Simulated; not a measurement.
Run report: Y2Zr, single-point calculation

Y2Zr (Fm-3m, 6 atoms in the cell), computed with DFT PBE, scalar-relativistic, plane waves, PAW, no spin polarisation.

The structure was made by swapping elements on the sites of another compound; it need not be a known phase. It belongs to a series of runs on one base structure; here: fluorite type (Fm-3m, No. 225); cell x2. Figures and captions count atoms from 1; the log counts them from 0 in places.

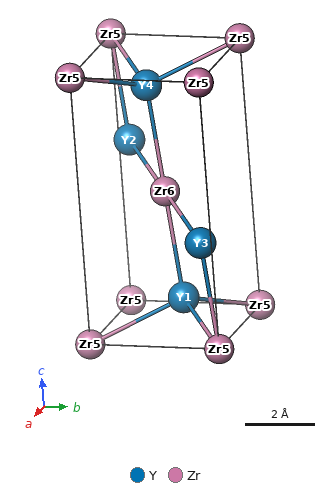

*The structure as given in the input (ball-and-stick view of the cell of the calculation, seen slightly off an axis; atoms are numbered from 1 in the order of the input).*

## Results in brief

| quantity | value |
| --- | --- |
| outcome | converged |
| space group (tolerance 0.01 Å) | Fm-3m (225) |
| electrons treated | 68 |
| free energy | −23757.4063 eV |
| Fermi energy | 8.593 eV |
| gap on the k-point mesh | none (metallic) |
| pressure | −0.06 GPa |
| largest force (length of the vector) | 0.010 eV/Å |
| hardware | 1 thread of Arm Neoverse V1, 112 GiB of memory available, shared host |
| wall time | 15 s |
| peak memory | 0.52 GiB |

## The input
```yaml
crystal:
  lattice:
    - [-3.7112724102, 0.0, -3.7112724102]
    - [-3.7112724102, -3.7112724102, 0.0]
    - [-7.4225448204, 3.7112724102, 3.7112724102]
  atoms:
    - { symbol: "Y", position: [0.625, 0.625, 0.125] }
    - { symbol: "Y", position: [0.125, 0.125, 0.625] }
    - { symbol: "Y", position: [0.875, 0.875, 0.375] }
    - { symbol: "Y", position: [0.375, 0.375, 0.875] }
    - { symbol: Zr, position: [0.0, 0.0, 0.0] }
    - { symbol: Zr, position: [0.5, 0.5, 0.5] }
basis:
  ecutwfc: 420
kpoints:
  mp_grid: { grid: [6, 6, 6] }
hamiltonian:
  xc: pbe
scf:
  occupations: { method: gaussian, width: 0.1 }
output:
  forces: true
  stress: true
  eigenvalues: true
```

Launch command:
```bash
dft run input.yaml --threads 1 --pin off --max-ram 2560MiB --backend cpu --events-out ev --progress --plain --runs-dir out
```

## Output
```
Engine: dft, aarch64-unknown-linux-gnu
Pseudopotentials: kind: paw
Pseudopotential: Y, paw, valence charge 11, recommended cutoff 420 eV (normal), Y.paw
Pseudopotential: Zr, paw, valence charge 12, recommended cutoff 420 eV (normal), Zr.paw
Functional definition: PBE
  parameter kappa = 0.804
  parameter beta = 0.06672455060314922
  exchange = pbe_x(kappa = kappa, mu = beta*pi^2/3)
  correlation = pbe_c(beta = beta)
Crystal: 6 atoms, lattice volume = 204.469 Å³
Basis set: ecut = 420 eV, 3995 PW (Γ), exchange–correlation on 72×72×128 points (8 copies of the dense FFT grid, shifted against one another)
Bands: 41, of which v1, the nominal top of the filled ones, is band 34 counted from 1 (33 counted from 0)
Symmetry: 24 space group operations
Space group: Fm-3m (ITA 225), of the structure as read, at distance tolerance 5.9e-5 Å
k-points: 32 of 216
Non-local potential: Y, projectors of the file, l = 0: 3, l = 1: 2, l = 2: 2, l = 3: 1
Non-local potential: Zr, projectors of the file, l = 0: 3, l = 1: 2, l = 2: 2, l = 3: 2
PAW form: soft (Blöchl's): semilocal exchange-correlation on the pseudo side does not see the compensation charge
PAW one-centre angular grid: Y, 590 points (default); XC on 64 Gauss nodes
PAW one-centre angular grid: Zr, 590 points (default); XC on 64 Gauss nodes
Initial density: superposition of atomic densities (neutral atoms: chi_scale 0, normalization atom), corrected by the library's trained network
Initial wavefunctions: pseudopotential atomic-orbital guess
Functional: x = pbe(κ = 0.804, μ = 0.2195149727645171), c = pbe(β = 0.06672455060314922)
SCF iter   1: F=—  HF=-23757.403821 eV  |F-HF|=—  |Δ(HF+E_count)|=         —  Δρ=5.94e-3  dr2=8.28e-2  ethr=1.77e-3  ⟨swp⟩=6.7  Hψ=5369  notcnv=0
preconditioner: auto → Kerker (q_TF=auto, 2.271 Å⁻¹)  [metal: Δε(μ)=0.006 eV  Ē_g=1.642 eV  σ=0.100 eV  W_gap=0.03  n_scr=36 (ndim 8)  ℏωp=11.6 eV  f_vac=0.000  D(μ)=18.71/eV (n_scr^D=232)]
SCF iter   2: F=—  HF=-23757.402594 eV  |F-HF|=—  |Δ(HF+E_count)|=   1.23e-3  Δρ=3.52e-3  dr2=1.67e-2  ethr=1.22e-4  ⟨swp⟩=2.0  Hψ=1729  notcnv=0
SCF iter   3: F=—  HF=-23757.405969 eV  |F-HF|=—  |Δ(HF+E_count)|=   3.38e-3  Δρ=8.86e-4  dr2=1.52e-3  ethr=2.46e-5  ⟨swp⟩=2.0  Hψ=1519  notcnv=0
SCF iter   4: F=—  HF=-23757.406411 eV  |F-HF|=—  |Δ(HF+E_count)|=   4.42e-4  Δρ=1.70e-4  dr2=1.45e-4  ethr=2.24e-6  ⟨swp⟩=2.0  Hψ=1578  notcnv=0
SCF iter   5: F=—  HF=-23757.406418 eV  |F-HF|=—  |Δ(HF+E_count)|=   6.91e-6  Δρ=5.86e-5  dr2=1.55e-5  ethr=2.14e-7  ⟨swp⟩=2.0  Hψ=1600  notcnv=0
SCF iter   6: F=—  HF=-23757.406273 eV  |F-HF|=—  |Δ(HF+E_count)|=   1.45e-4  Δρ=1.63e-5  dr2=6.88e-7  ethr=2.27e-8  ⟨swp⟩=2.0  Hψ=1995  notcnv=0
SCF iter   7: F=-23757.406273 eV  HF=-23757.406273 eV  |F-HF|=1.34e-8  |Δ(HF+E_count)|=   2.37e-7  Δρ=3.17e-6  dr2=1.66e-8  ethr=1.47e-10  ⟨swp⟩=6.1  Hψ=5382  notcnv=0
SCF 1 converged in 7 iterations: F = -23757.406273 eV  dr2 = 1.66e-8
  greatest PAW one-centre occupation: 0.997 electrons in one spin orbital (limit 2), on the Zr atom at site 5 (counted from 0), in its partial waves of l = 0
SCF converged after 7 iterations
Free energy (F): -23757.406273 eV
Harris-Foulkes:  -23757.406273 eV  (|F-HF|=1.34e-8)
Internal energy: -23757.315826 eV  (E = F + TS)
E sigma→0 (E₀):  -23757.361049 eV
Entropy (-TS):   -0.090448 eV (-15.075 meV/atom)
Fermi energy:    8.593236 eV
--- Per-component energies (eV) ---
  E_band       = -834.293920
  E_kinetic    = 1880.394570
  E_local      = -4499.133588  (includes V_loc(G=0)·N_el)
  E_nonlocal   = 368.046643
  E_hartree    = 1481.250135
  E_xc         = -1010.439366
  E_vxc        = -1170.002464  (∫ρ·V_xc dr)
  E_paw        = -17211.089597  (= ΣΔE_a)
  E_vpaw       = -376.097157  (= ΣTr[D̂ρ^β])
  E_aug_tail   = 0.000062  (compensation charges beyond the density's cutoff)
  E_ewald      = -4766.344685
  E_smearing   = -0.090448  (= −TS)
  E_closure    = 0.000000  (closes the sum)
  Σ components = -23757.406273   (vs F -23757.406273, Δ=0.00e0)
--- Forces (eV/Å), atoms counted from 1 ---
  atom   1  Y      0.00566091    -0.00566091    -0.00566091
  atom   2  Y      0.00566091    -0.00566091    -0.00566091
  atom   3  Y     -0.00566091     0.00566091     0.00566091
  atom   4  Y     -0.00566091     0.00566091     0.00566091
  atom   5  Zr    -0.00000000     0.00000000     0.00000000
  atom   6  Zr    -0.00000000     0.00000000     0.00000000
  max |Σ_I F_I| component: 2.60e-18 eV/Å
--- Stress (GPa, compression-positive) ---
       -0.056979      -0.012651      -0.012651
       -0.012651      -0.056979       0.012651
       -0.012651       0.012651      -0.056979
  P = ⅓ Tr σ = -0.0570 GPa (-0.570 kbar)
--- Band table (eV; the first three rows and the last of 32) ---
  k-point 0: bands = ["-40.0212", "-40.0206", "-33.9639", "-33.9446", "-33.9438", "-33.9231", "-18.1256", "-18.1256", "-18.1241", "-18.1225", "-18.1208", "-18.1208", "-14.0472", "-14.0468", "-14.0468", "-13.9670", "-13.9615", "-13.9615", "-13.9494", "-13.9359", "-13.9359", "-13.8552", "-13.8548", "-13.8548", "4.2814", "6.1944", "7.1176", "7.5199", "7.5199", "8.1640", "8.1640", "8.3343", "8.6132", "8.6132", "8.6996", "8.6999", "8.6999", "8.8800", "8.8817", "8.8817", "9.4884"]
  k-point 1: bands = ["-40.0212", "-40.0207", "-33.9633", "-33.9495", "-33.9388", "-33.9238", "-18.1252", "-18.1252", "-18.1240", "-18.1227", "-18.1211", "-18.1211", "-14.0434", "-14.0434", "-14.0424", "-13.9764", "-13.9764", "-13.9756", "-13.9399", "-13.9212", "-13.9212", "-13.8610", "-13.8579", "-13.8579", "4.3577", "5.8888", "7.4309", "7.5523", "7.5523", "8.1099", "8.1099", "8.3189", "8.5695", "8.6059", "8.6059", "8.7029", "8.7029", "8.9055", "8.9055", "8.9193", "9.4468"]
  k-point 2: bands = ["-40.0210", "-40.0208", "-33.9615", "-33.9544", "-33.9337", "-33.9259", "-18.1244", "-18.1244", "-18.1238", "-18.1230", "-18.1220", "-18.1220", "-14.0335", "-14.0335", "-14.0292", "-13.9982", "-13.9982", "-13.9918", "-13.9211", "-13.9002", "-13.9002", "-13.8767", "-13.8671", "-13.8671", "4.5813", "5.3916", "7.6471", "7.6471", "7.9165", "7.9665", "7.9665", "8.3440", "8.3746", "8.6139", "8.6139", "8.6874", "8.6874", "8.8407", "8.9981", "8.9981", "9.3229"]
  k-point 31: bands = ["-40.0205", "-40.0205", "-33.9444", "-33.9444", "-33.9443", "-33.9443", "-18.1313", "-18.1313", "-18.1242", "-18.1242", "-18.1203", "-18.1203", "-14.0685", "-14.0685", "-14.0252", "-14.0252", "-13.9727", "-13.9727", "-13.9211", "-13.9211", "-13.8738", "-13.8738", "-13.8452", "-13.8452", "6.6404", "6.6404", "7.1822", "7.1822", "7.6092", "7.6092", "7.6408", "7.6408", "8.5370", "8.5370", "8.7538", "8.7538", "9.1375", "9.1375", "9.4897", "9.4897", "10.0509"]
```
